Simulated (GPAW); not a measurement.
**O/Ta(100): work function by functional and basis**

Aim: the work function of both faces of O/Ta(100), and its spread over functionals and bases.

Program: GPAW 26.7.0. Level of theory: GPAW, PAW setups; slab in vacuum, relaxation, in the first sound run; inputs show where later runs differ. Results are calculated unless marked as measured.

## (1) The structure

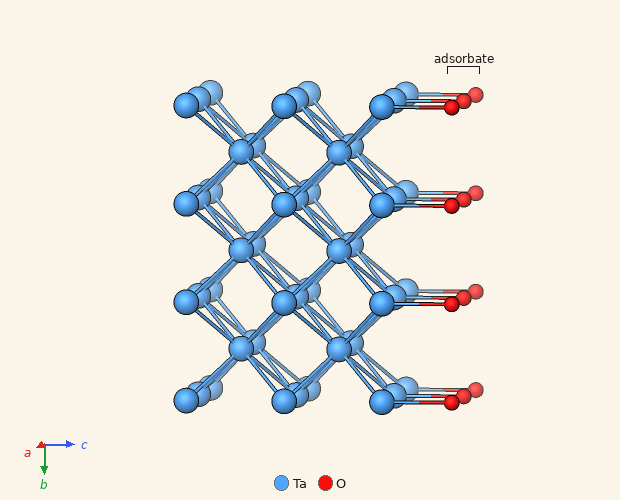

Start, viewed from the side, with the c axis across the page; tantalum blue, oxygen red. 2×3×1 cells are drawn. Some periodic images of atoms are drawn too.

The cell holds 6 atoms: 5 Ta and 1 O. Its edges and angles: a = 3.310 Å, b = 3.310 Å, c = 26.980 Å, α = 90.0°, β = 90.0°, γ = 90.0°. Vacuum lies along c.

## (2) Relaxing the atoms

The atoms are relaxed first, since the surface dipole, and with it the work function, follows the positions of the outer layers. The lowest 3 atoms are held at bulk positions and keep their forces.

File run.py:

```python
import json
import numpy as np
from ase import Atoms
from ase.constraints import FixAtoms
from ase.optimize import BFGS
from gpaw import GPAW, PW

slab = Atoms(
    ['Ta', 'Ta', 'Ta', 'Ta', 'Ta', 'O'],
    positions=[
        [0.00000, 0.00000, 9.00000],
        [1.65500, 1.65500, 10.65500],
        [0.00000, 0.00000, 12.31000],
        [1.65500, 1.65500, 13.96500],
        [0.00000, 0.00000, 15.62000],
        [0.00000, 0.00000, 17.98000]],
    cell=[[3.31, 0.0, 0.0], [0.0, 3.31, 0.0], [0.0, 0.0, 26.98]],
    pbc=[True, True, False])

slab.calc = GPAW(mode=PW(500), xc='PBE', kpts={'size': (10, 10, 1), 'gamma': True},
                 occupations={'name': 'fermi-dirac', 'width': 0.1}, nbands='160%',
                 convergence={'density': 1e-05}, maxiter=200,
                 poissonsolver={'dipolelayer': 'xy'},
                 symmetry={'tolerance': 1e-3, 'extra_ids': [1, 1, 1, 0, 0, 0]}, txt='slab.txt')
result = {}
slab.set_constraint(FixAtoms([0, 1, 2]))
path = []
opt = BFGS(slab, maxstep=0.2)
opt.attach(lambda: path.append((slab.get_potential_energy(), slab.positions.tolist(), slab.get_forces().tolist())))
result['relaxed'] = bool(opt.run(fmax=0.03, steps=40))
result['path'] = path
energy = slab.get_potential_energy()
fermi = slab.calc.get_fermi_level()
v = slab.calc.get_electrostatic_potential().mean((0, 1)) - fermi
n = slab.calc.get_pseudo_density().mean((0, 1))
L = slab.cell[2, 2]
z = np.arange(len(v)) * L / len(v)
low, high = slab.positions[:, 2].min(), slab.positions[:, 2].max()
below, above = np.interp([low - 6.8, high + 6.8], z, v)
slopes = [np.interp(x, z, np.gradient(v, z)) for x in (low - 6.8, high + 6.8)]
eps = np.array([[slab.calc.get_eigenvalues(k, s) for k in range(len(slab.calc.get_ibz_k_points()))]
                for s in range(slab.calc.get_number_of_spins())]) - fermi
top, bottom = eps[eps < 0].max(), eps[eps > 0].min()
dipole = slab.get_dipole_moment()[2]
print(f'energy {energy:.4f} eV, Fermi level {fermi:.4f} eV, dipole {dipole:.5f} e A')
print(f'potential 6.8 A off the faces, from the Fermi level: lower {below:.4f} eV, upper {above:.4f} eV')
print(f'slope of the potential there: lower {slopes[0]:.5f}, upper {slopes[1]:.5f} eV/A')
print(f'nearest levels on the mesh: {top:.4f} and {bottom:.4f} eV')
print('magnetic moment', round(slab.get_magnetic_moment(), 3))
result.update(energy=energy, fermi=fermi, dipole=dipole, below=below, above=above, slopes=slopes, edges=[top, bottom],
              z=z.tolist(), v=v.tolist(), n=n.tolist(), positions=slab.positions.tolist(),
              forces=slab.get_forces(apply_constraint=False).tolist(), moments=slab.get_magnetic_moments().tolist())
json.dump(result, open('result.json', 'w'))
```

Launch:

```bash
OMP_NUM_THREADS=1 OPENBLAS_NUM_THREADS=1 python run.py
```

The log of the run:

```text
Step          Energy          fmax
BFGS:    0      -50.339351        5.185747
BFGS:    1      -51.158452        5.953178
BFGS:    2      -53.413181        3.426009
BFGS:    3      -49.166516       39.500639
BFGS:    4      -53.502826        2.400624
BFGS:    5      -53.543637        1.617184
BFGS:    6      -53.573079        0.402441
BFGS:    7      -53.574362        0.132416
BFGS:    8      -53.574713        0.104393
BFGS:    9      -53.575299        0.022355
energy -53.4764 eV, Fermi level -0.3617 eV, dipole -0.27754 e A
potential 6.8 A off the faces, from the Fermi level: lower 3.9909 eV, upper 8.5721 eV
slope of the potential there: lower 0.00007, upper 0.00035 eV/A
nearest levels on the mesh: -0.0134 and 0.0574 eV
magnetic moment 0.0
```

Elapsed: 61 min, on 1 thread of Arm Neoverse V1, shared host; peak memory 0.41 GiB.

Step by step:

| step | energy less that of the first step (eV) | largest force (eV/Å) |
| --- | --- | --- |
| 1 | 0.0000 | 5.1857 |
| 2 | -0.8310 | 5.9532 |
| 3 | -3.1077 | 3.4260 |
| 4 | 1.1341 | 39.5006 |
| 5 | -3.1977 | 2.4006 |
| 6 | -3.2388 | 1.6172 |
| 7 | -3.2686 | 0.4024 |
| 8 | -3.2698 | 0.1324 |
| 9 | -3.2700 | 0.1044 |
| 10 | -3.2704 | 0.0224 |

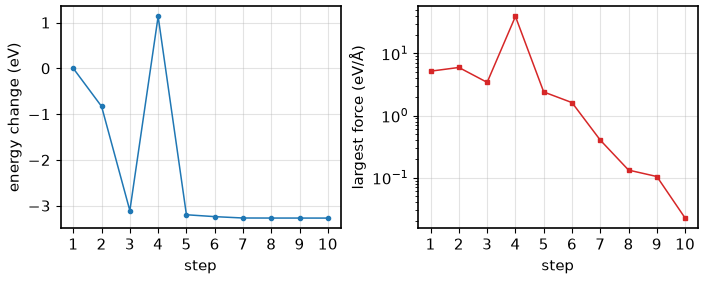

Energy and largest force along the relaxation.

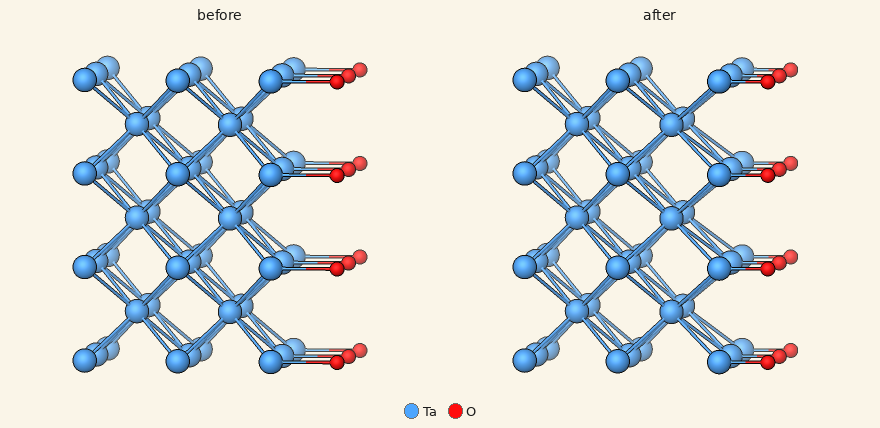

Before and after, at one scale.

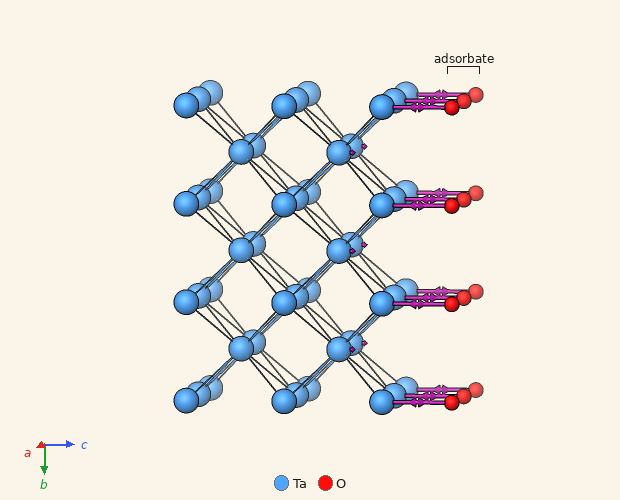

Displacements in the relaxation, exaggerated; the longest in the cell stands for 0.33 Å. 2×3×1 cells are drawn. Some periodic images of atoms are drawn too.

The atoms that moved most (Å):

| atom | dx | dy | dz | length |
| --- | --- | --- | --- | --- |
| O6 | 0.000 | 0.000 | -0.328 | 0.328 |
| Ta5 | 0.000 | 0.000 | 0.300 | 0.300 |
| Ta4 | 0.000 | 0.000 | 0.054 | 0.054 |

The relaxed structure:

```cif
data_structure
_symmetry_space_group_name_H-M 'P 1'
_symmetry_Int_Tables_number 1
_cell_length_a 3.3100
_cell_length_b 3.3100
_cell_length_c 26.9800
_cell_angle_alpha 90.000
_cell_angle_beta 90.000
_cell_angle_gamma 90.000
_cell_volume 295.60
loop_
_atom_site_label
_atom_site_type_symbol
_atom_site_fract_x
_atom_site_fract_y
_atom_site_fract_z
_atom_site_occupancy
Ta1 Ta 0.00000 0.00000 0.33358 1
Ta2 Ta 0.50000 0.50000 0.39492 1
Ta3 Ta 0.00000 0.00000 0.45626 1
Ta4 Ta 0.50000 0.50000 0.51960 1
Ta5 Ta 0.00000 0.00000 0.59008 1
O6 O 0.00000 0.00000 0.65425 1
```

This step gave:

```
dipole along the normal                    : -0.2775 e·Å
levels nearest the Fermi level on the mesh : -0.01345, 0.05740 eV from the Fermi level
upper work function                        : 8.572 eV
lower work function                        : 3.991 eV
```

The electrostatic potential energy of an electron (without an applied field's), less the Fermi level, planar mean oscillates, so the rows of the table below give means over windows of 2 Å about each position, cut where the curve ends. Its maxima inside the range that stand out by 2 % of the span (Å: eV): 9.8: -6.95, 11.5: -6.93, 13.2: -6.17, 14.9: -3.99, 17.2: 2.43, 26.5: 8.57. Its minima: 9.0: -17.6, 10.7: -17.3, 12.3: -17.1, 14.0: -17.2, 15.9: -17.3, 17.6: -2.55.

Table of electrostatic potential energy of an electron (without an applied field's), less the Fermi level, planar mean by z; means over each step:

| z (Å) | electrostatic potential energy of an electron (without an applied field's), less the Fermi level, planar mean (eV) |
| --- | --- |
| 0 | 4.43 |
| 2 | 3.99 |
| 4 | 3.99 |
| 6 | 3.84 |
| 8 | -3.73 |
| 10 | -12.7 |
| 12 | -11.4 |
| 14 | -10.3 |
| 16 | -8.87 |
| 18 | 3.86 |
| 20 | 8.56 |
| 22 | 8.57 |
| 24 | 8.57 |
| 26 | 8.44 |

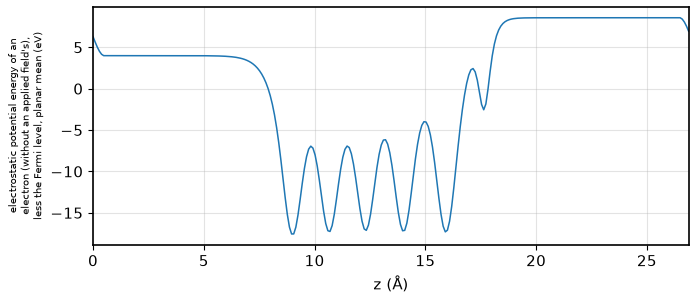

Electrostatic potential energy of an electron (without an applied field's), less the Fermi level, planar mean against z.

The pseudo valence density, planar mean oscillates, so the rows of the table below give means over windows of 2 Å about each position, cut where the curve ends. Its maxima inside the range that stand out by 2 % of the span (Å: e/Å³): 9.1: 1.09, 10.6: 1.11, 12.3: 1.11, 14.1: 1.09, 16.0: 1.03, 17.7: 0.595. Its minima: 9.8: 0.417, 11.6: 0.417, 13.1: 0.390, 15.0: 0.312, 16.8: 0.234.

Pseudo valence density, planar mean against z; means over each step:

| z (Å) | pseudo valence density, planar mean (e/Å³) |
| --- | --- |
| 4 | 5.5e-5 |
| 6 | 0.00369 |
| 8 | 0.296 |
| 10 | 0.758 |
| 12 | 0.689 |
| 14 | 0.631 |
| 16 | 0.572 |
| 18 | 0.290 |
| 20 | 0.00119 |
| 22 | 1.2e-6 |

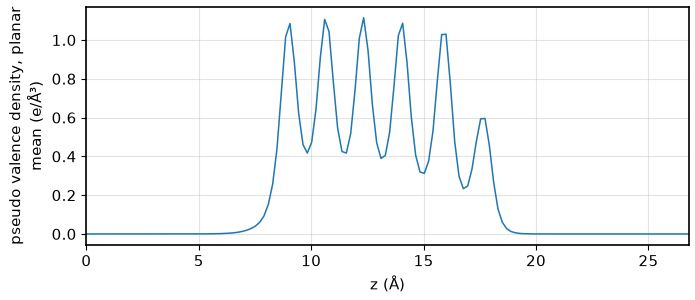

Pseudo valence density, planar mean, plotted against z.

The relaxation lowered the energy of the cell by 3.27 eV (energies extrapolated to zero smearing; the optimiser's log prints free energies). The largest force left on a free atom is 0.022 eV/Å.

## (3) Plane waves, PBE

With the geometry fixed, the planar mean of the potential gives the vacuum level on each side.

This step: GPAW, PAW setups; slab in vacuum (GPAW 26.7.0).

run.py: that of step 2 with these lines changed.

```diff
@@ -3,4 +3,2 @@
 from ase import Atoms
-from ase.constraints import FixAtoms
-from ase.optimize import BFGS
 from gpaw import GPAW, PW
@@ -13,5 +11,5 @@
         [0.00000, 0.00000, 12.31000],
-        [1.65500, 1.65500, 13.96500],
-        [0.00000, 0.00000, 15.62000],
-        [0.00000, 0.00000, 17.98000]],
+        [1.65500, 1.65500, 14.01885],
+        [0.00000, -0.00000, 15.92036],
+        [0.00000, -0.00000, 17.65160]],
     cell=[[3.31, 0.0, 0.0], [0.0, 3.31, 0.0], [0.0, 0.0, 26.98]],
@@ -23,10 +21,4 @@
                  poissonsolver={'dipolelayer': 'xy'},
-                 symmetry={'tolerance': 1e-3, 'extra_ids': [1, 1, 1, 0, 0, 0]}, txt='slab.txt')
+                 symmetry={'tolerance': 1e-3}, txt='slab.txt')
 result = {}
-slab.set_constraint(FixAtoms([0, 1, 2]))
-path = []
-opt = BFGS(slab, maxstep=0.2)
-opt.attach(lambda: path.append((slab.get_potential_energy(), slab.positions.tolist(), slab.get_forces().tolist())))
-result['relaxed'] = bool(opt.run(fmax=0.03, steps=40))
-result['path'] = path
 energy = slab.get_potential_energy()
```

The log of the run:

```text
energy -53.4764 eV, Fermi level -0.3616 eV, dipole -0.27750 e A
potential 6.8 A off the faces, from the Fermi level: lower 3.9907 eV, upper 8.5721 eV
slope of the potential there: lower 0.00006, upper 0.00036 eV/A
nearest levels on the mesh: -0.0135 and 0.0574 eV
magnetic moment 0.0
```

Wall time 6.8 min (1 thread); peak memory 0.4 GiB.

This step gave:

```yaml
levels_nearest_the_fermi_level_on_the_mesh: -0.01347, 0.05742 eV from the Fermi level
```

The electrostatic potential energy of an electron (without an applied field's), less the Fermi level, planar mean oscillates, so the rows of the table below give means over windows of 2 Å about each position, cut where the curve ends. Its maxima inside the range that stand out by 2 % of the span (Å: eV): 9.8: -6.95, 11.5: -6.93, 13.2: -6.17, 14.9: -3.99, 17.2: 2.43, 26.5: 8.57. Its minima: 9.0: -17.6, 10.7: -17.3, 12.3: -17.1, 14.0: -17.2, 15.9: -17.3, 17.6: -2.55.

Table of electrostatic potential energy of an electron (without an applied field's), less the Fermi level, planar mean by z; means over each step:

| z (Å) | electrostatic potential energy of an electron (without an applied field's), less the Fermi level, planar mean (eV) |
| --- | --- |
| 0 | 4.42 |
| 2 | 3.99 |
| 4 | 3.99 |
| 6 | 3.84 |
| 8 | -3.73 |
| 10 | -12.7 |
| 12 | -11.4 |
| 14 | -10.3 |
| 16 | -8.87 |
| 18 | 3.86 |
| 20 | 8.56 |
| 22 | 8.57 |
| 24 | 8.57 |
| 26 | 8.44 |

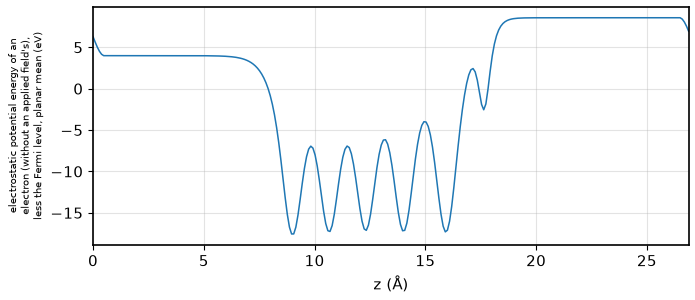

Electrostatic potential energy of an electron (without an applied field's), less the Fermi level, planar mean, plotted against z.

The pseudo valence density, planar mean oscillates, so the rows of the table below give means over windows of 2 Å about each position, cut where the curve ends. Its maxima inside the range that stand out by 2 % of the span (Å: e/Å³): 9.1: 1.09, 10.6: 1.11, 12.3: 1.11, 14.1: 1.09, 16.0: 1.03, 17.7: 0.595. Its minima: 9.8: 0.417, 11.6: 0.417, 13.1: 0.390, 15.0: 0.312, 16.8: 0.234.

Pseudo valence density, planar mean against z; means over each step:

| z (Å) | pseudo valence density, planar mean (e/Å³) |
| --- | --- |
| 4 | 5.5e-5 |
| 6 | 0.00369 |
| 8 | 0.296 |
| 10 | 0.758 |
| 12 | 0.689 |
| 14 | 0.631 |
| 16 | 0.572 |
| 18 | 0.290 |
| 20 | 0.00119 |
| 22 | 1.2e-6 |

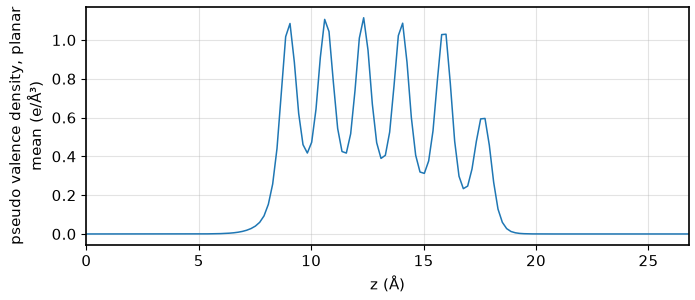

Pseudo valence density, planar mean, plotted against z.

Force by atom:

| atom | x (eV/Å) | y (eV/Å) | z (eV/Å) | size |
| --- | --- | --- | --- | --- |
| Ta1 | 0.00 | 0.00 | 1.10 | 1.10 |
| Ta2 | 0.00 | 0.00 | -0.94 | 0.94 |
| Ta3 | 0.00 | 0.00 | -0.08 | 0.08 |
| Ta4 | 0.00 | 0.00 | -0.01 | 0.01 |
| Ta5 | 0.00 | 0.00 | 0.01 | 0.01 |
| O6 | 0.00 | 0.00 | -0.02 | 0.02 |

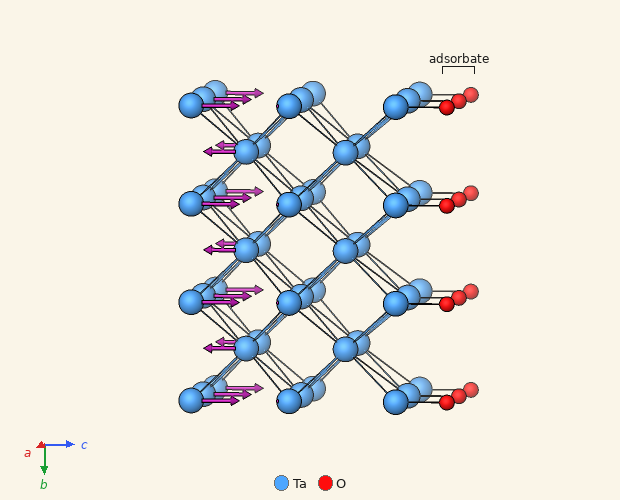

Force as arrows, the longest 1.10 eV/Å. 2×3×1 cells are drawn. Some periodic images of atoms are drawn too.

The potential is flat to 3.6e-4 eV/Å where it is read, so the vacuum is wide enough.

## (4) Self-consistent run: xc = "RPBE"

The same geometry under RPBE, to see how far the functional moves the levels against the vacuum.

run.py: that of step 3 with these lines changed.

```diff
@@ -17,3 +17,3 @@
 
-slab.calc = GPAW(mode=PW(500), xc='PBE', kpts={'size': (10, 10, 1), 'gamma': True},
+slab.calc = GPAW(mode=PW(500), xc='RPBE', kpts={'size': (10, 10, 1), 'gamma': True},
                  occupations={'name': 'fermi-dirac', 'width': 0.1}, nbands='160%',
```

The log of the run:

```text
energy -51.0070 eV, Fermi level -0.2512 eV, dipole -0.27872 e A
potential 6.8 A off the faces, from the Fermi level: lower 3.8637 eV, upper 8.4654 eV
slope of the potential there: lower 0.00005, upper 0.00036 eV/A
nearest levels on the mesh: -0.0167 and 0.0421 eV
magnetic moment 0.0
```

Wall time 6.5 min (1 thread); peak memory 0.4 GiB.

This step gave:

| Property | Result |
| --- | --- |
| dipole along the normal | -0.2787 e·Å |
| levels nearest the Fermi level on the mesh | -0.01669, 0.04206 eV from the Fermi level |
| upper work function | 8.465 eV |
| lower work function | 3.864 eV |

The electrostatic potential energy of an electron (without an applied field's), less the Fermi level, planar mean oscillates, so the rows of the table below give means over windows of 2.5 Å about each position, cut where the curve ends. Its maxima inside the range that stand out by 2 % of the span (Å: eV): 9.8: -7.05, 11.5: -7.04, 13.2: -6.27, 14.9: -4.09, 17.2: 2.30, 26.5: 8.47. Its minima: 9.0: -17.6, 10.7: -17.3, 12.3: -17.2, 14.0: -17.3, 15.9: -17.4, 17.6: -2.67.

The electrostatic potential energy of an electron (without an applied field's), less the Fermi level, planar mean by z; means over each step:

| z (Å) | electrostatic potential energy of an electron (without an applied field's), less the Fermi level, planar mean (eV) |
| --- | --- |
| 0.0 | 4.21 |
| 2.5 | 3.86 |
| 5.0 | 3.84 |
| 7.5 | -0.353 |
| 10.0 | -12.9 |
| 12.5 | -10.8 |
| 15.0 | -11.6 |
| 17.5 | 0.871 |
| 20.0 | 8.43 |
| 22.5 | 8.46 |
| 25.0 | 8.47 |

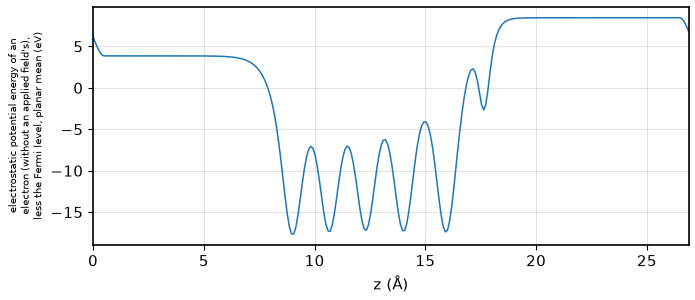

Electrostatic potential energy of an electron (without an applied field's), less the Fermi level, planar mean, plotted against z.

The pseudo valence density, planar mean oscillates, so the rows of the table below give means over windows of 2 Å about each position, cut where the curve ends. Its maxima inside the range that stand out by 2 % of the span (Å: e/Å³): 9.1: 1.09, 10.6: 1.11, 12.3: 1.12, 14.1: 1.09, 16.0: 1.03, 17.7: 0.596. Its minima: 9.8: 0.416, 11.6: 0.416, 13.1: 0.389, 15.0: 0.312, 16.8: 0.233.

The pseudo valence density, planar mean by z; means over each step:

| z (Å) | pseudo valence density, planar mean (e/Å³) |
| --- | --- |
| 4 | 6.2e-5 |
| 6 | 0.00366 |
| 8 | 0.296 |
| 10 | 0.758 |
| 12 | 0.689 |
| 14 | 0.631 |
| 16 | 0.572 |
| 18 | 0.290 |
| 20 | 0.00121 |
| 22 | 1.2e-6 |

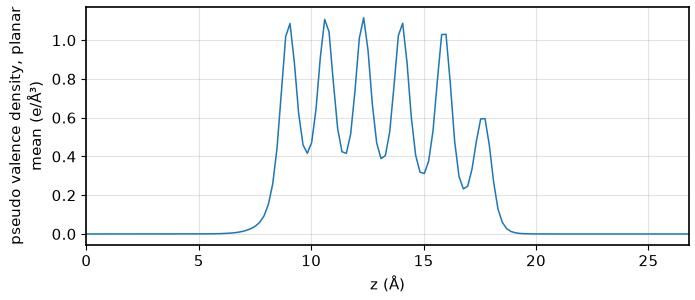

Pseudo valence density, planar mean against z.

Force by atom:

| atom | x (eV/Å) | y (eV/Å) | z (eV/Å) | size |
| --- | --- | --- | --- | --- |
| Ta1 | 0.000 | 0.000 | 0.859 | 0.859 |
| Ta2 | 0.000 | 0.000 | -0.947 | 0.947 |
| Ta3 | 0.000 | 0.000 | -0.078 | 0.078 |
| Ta4 | 0.000 | 0.000 | 0.032 | 0.032 |
| Ta5 | 0.000 | 0.000 | -0.351 | 0.351 |
| O6 | 0.000 | 0.000 | 0.536 | 0.536 |

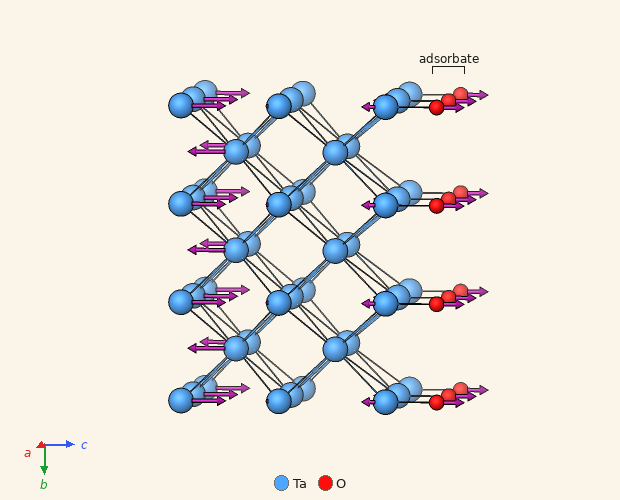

Force as arrows, the longest 0.947 eV/Å. 2×3×1 cells are drawn. Some periodic images of atoms are drawn too.

The upper face's work function is 8.465 eV, against 8.572 eV in the first plane-wave PBE run at this geometry.

(Continued in part 2 of 2.)

[Logs are printed without paths, hosts, clocks, repeated set-up lines and the standing remarks that a program may print on its own settings, such as how far it seeks lower states.]

[Hosts, paths, dates, database ids (printed as entryN), source tags and the programs' standing remarks are cut or masked in the printed files.]
